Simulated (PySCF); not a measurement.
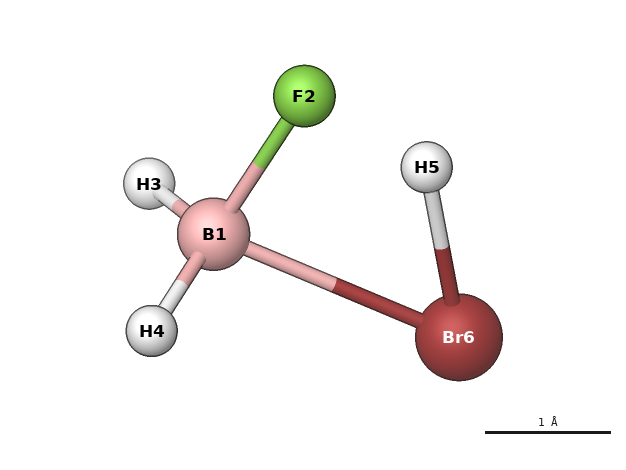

Orthographic view with a scale bar. The computed structure is the end point of a PBE0-D4/def2-TZVP saddle-point search.

Give an XYZ file in the frame of the picture: x to the right, y up, z towards the viewer, origin at the mean of the atomic positions.

```xyz
6
BBrFH3
B   -0.56  -0.07  -0.04
F    0.16   1.03   0.70
H   -1.08   0.33  -1.03
H   -1.06  -0.85   0.71
H    1.14   0.46   0.30
Br   1.40  -0.90  -0.62
```

Timing: a run of the calculation behind this (6 atoms in its input) took 36 s of wall time on 4 threads of Arm Neoverse V1. The host was shared, so the time is rough.
